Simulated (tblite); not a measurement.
Frequency calculation, with input and output: Si2H4Br2

- system: Si2H4Br2, SMILES Br[SiH2][SiH2]Br
- method: GFN2-xTB harmonic vibrations, gas phase (tblite 0.8.0)

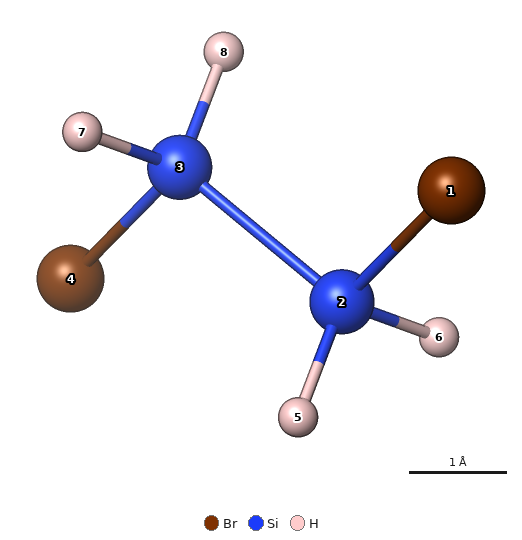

The input geometry (ball-and-stick view, seen at a tilt; atoms are numbered from 1 in the order of the input). Bond lengths as drawn: Br–Si 2.23 Å, H–Si 1.46 Å and Si–Si 2.31 Å.

Input file
```
{"job": {"kind": "ir", "xc": "GFN2-xTB", "basis": "xTB"}, "charge": 0, "multiplicity": 1}
Br     2.465091     1.167110    -0.620961
Si     1.073596    -0.414386     0.120092
Si    -1.070913     0.417913    -0.125505
Br    -2.461644    -1.167128     0.612232
H      1.495279    -0.653698     1.495917
H      1.383660    -1.582607    -0.696743
H     -1.384672     1.584650     0.692297
H     -1.491340     0.657559    -1.501894
```

The first line tells a small driver script what to run in tblite; the rest is the geometry in Å.

Command:
```bash
OMP_NUM_THREADS=1 python <driver script> task.json out
```

Log
```
mode    cm-1     km/mol
  1      21.2     16.47
  2      68.4     23.64
  3      94.9      0.00
  4     322.6     41.52
  5     375.4      0.00
  6     402.8      5.66
  7     429.2      0.00
  8     494.4      0.00
  9     579.0     28.53
 10     589.2      0.03
 11     640.2   1551.84
 12     726.3      0.00
 13     766.6    410.43
 14     795.6      0.00
 15    2279.8      0.85
 16    2297.9      6.20
 17    2299.8    496.33
 18    2304.6    196.30
```

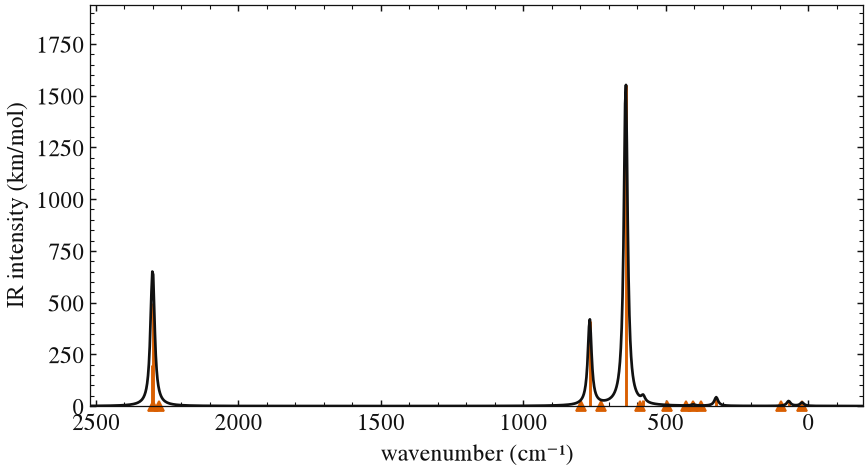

Harmonic infrared spectrum, unscaled: sticks (degenerate modes added up, dark ones marked on the axis) with a Lorentzian envelope of 16 cm⁻¹ full width, scaled to the tallest stick. 18 modes from 21 to 2305 cm⁻¹, none imaginary. The strongest line is at 640 cm⁻¹ (1552 km/mol).

Key numbers

```csv
quantity,value
outcome,converged
total energy,−374.2916 eV
zero-point energy,22.1410 kcal/mol
hardware,"1 CPU thread, shared host"
peak memory,0.17 GiB
```
